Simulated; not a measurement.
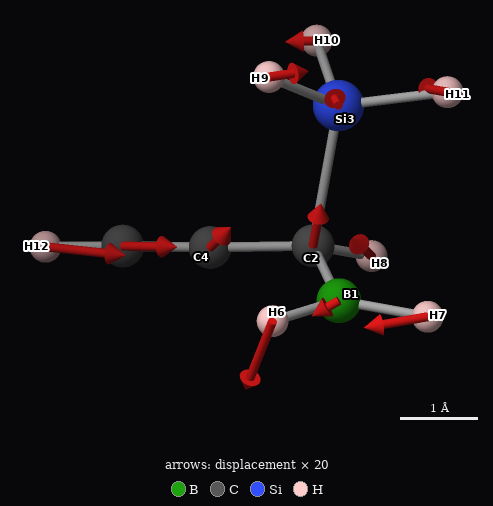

This is a relaxation of C₃H₇BSi. The starting structure is drawn; red arrows show the displacements, 20 times their true length. The two geometries are superimposed by the best rigid fit.

Style: ball-and-stick. Shown at a tilt.

The start comes from PBE-D4/def2-SVP.

These are results of RKS PBE0-D4/def2-TZVP, not measurements.

Input
```yaml
crystal:
  periodic: [false, false, false]
  atoms:
    - {symbol: B, position_ang: [-1.353166, -0.661624, 0.777799]}
    - {symbol: C, position_ang: [-0.444835, -0.285513, -0.418431]}
    - {symbol: Si, position_ang: [1.296202, -0.696268, 0.375774]}
    - {symbol: C, position_ang: [-0.364576, 1.089070, -0.866356]}
    - {symbol: C, position_ang: [-0.261601, 2.255980, -1.224176]}
    - {symbol: H, position_ang: [-1.712493, 0.182838, 1.574744]}
    - {symbol: H, position_ang: [-1.626667, -1.833357, 0.963882]}
    - {symbol: H, position_ang: [-0.485387, -1.016235, -1.256929]}
    - {symbol: H, position_ang: [1.530241, 0.157572, 1.585978]}
    - {symbol: H, position_ang: [2.315974, -0.382548, -0.680238]}
    - {symbol: H, position_ang: [1.379578, -2.151657, 0.744904]}
    - {symbol: H, position_ang: [-0.196369, 3.286441, -1.542851]}
basis:
  gaussian: {orbitals: def2-TZVP}
hamiltonian: {xc: pbe0, dispersion: d4}
relax: {f_tol: 0.005, max_steps: 150}
```

Run as
```bash
dft run in.yaml --threads 4 --pin off --events-out ev --progress --plain --max-ram 10444MiB
```

Question: Atoms of which element are displaced furthest, and by how much?

Answer: Hydrogen: up to 0.070 Å, against 0.043 Å for carbon.

Question: What did the optimiser do to the structure, and how much energy did it gain?

Answer: The energy falls by 6.54 kJ/mol in 7 accepted moves (8 points after the start). Largest force component: 1.8 eV/Å at the start, 0.0026 eV/Å at the end. The line search rejected the trial step at point 3 of the run, counted from 0. H6 moves most after the best rigid fit: 0.070 Å. By element the largest moves are H 0.070 Å, C 0.043 Å, Si 0.023 Å, B 0.021 Å. Among the contacts that change: C2–Si3 1.957 → 1.927 Å, C4–C5 1.225 → 1.202 Å, B1–H6 1.215 → 1.194 Å, B1–H7 1.218 → 1.196 Å. Bond angles that change, for instance: B1–C2–Si3 99.1° → 101.9°.

Timing: the PBE0-D4/def2-TZVP relaxation behind this (12 atoms in its input) took 12 s of wall time on 4 threads of AMD EPYC 9R45. The host was shared, and the program was a development build.
